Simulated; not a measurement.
```xyz
12

Si   -2.3829   -0.5922   -0.6000
C     1.9553    0.0728    0.6136
H     1.4133   -0.7189    0.0970
N    -1.7501    0.1449    0.8143
N    -1.1034   -0.2828   -1.7019
H     3.0271   -0.0986    0.5210
H     1.6794    0.0698    1.6680
H     1.7120    1.0419    0.1754
H    -0.8591    0.6062    0.9229
H    -2.2785    0.1366    1.6708
H    -0.2437    0.2148   -1.5246
H    -1.1694   -0.5945   -2.6566
```

The product side of a reaction path; geometry: PBE0-D4/def2-TZVP.

The calculation used an electronic-structure code, RKS PBE0-D4/def2-TZVPP.

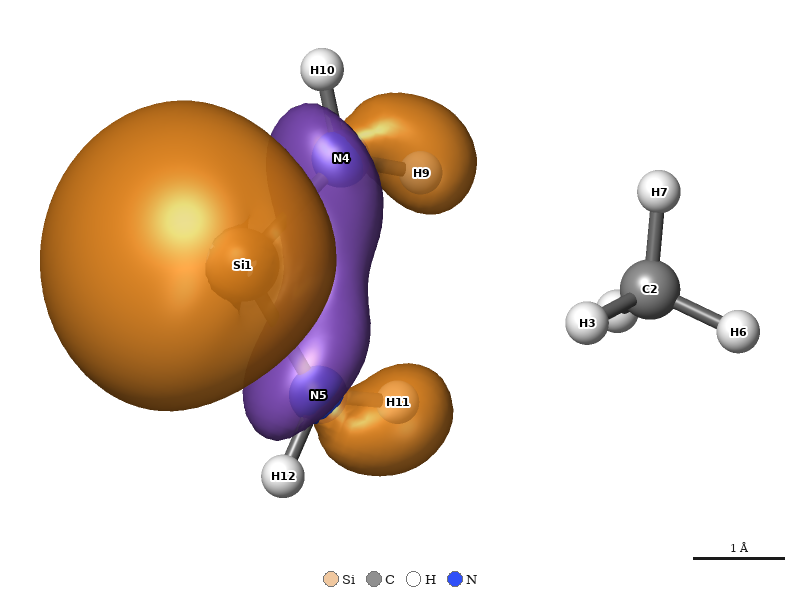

H₄N₂Si···CH₄. The HOMO at ±0.08 Å⁻³ᐟ² (orange and purple are the two phases), seen across its widest extent.

### What is the character of this orbital?

By Hirshfeld shares it lies mainly on Si1 (about 80 %), N4 (about 5 %) and N5 (about 5 %). Its energy is −6.31 eV.

Timing: the PBE0-D4/def2-TZVPP run behind this (12 atoms in its input) took 2 s of wall time on 4 threads of Arm Neoverse V2. The host was shared, and the program was a development build.
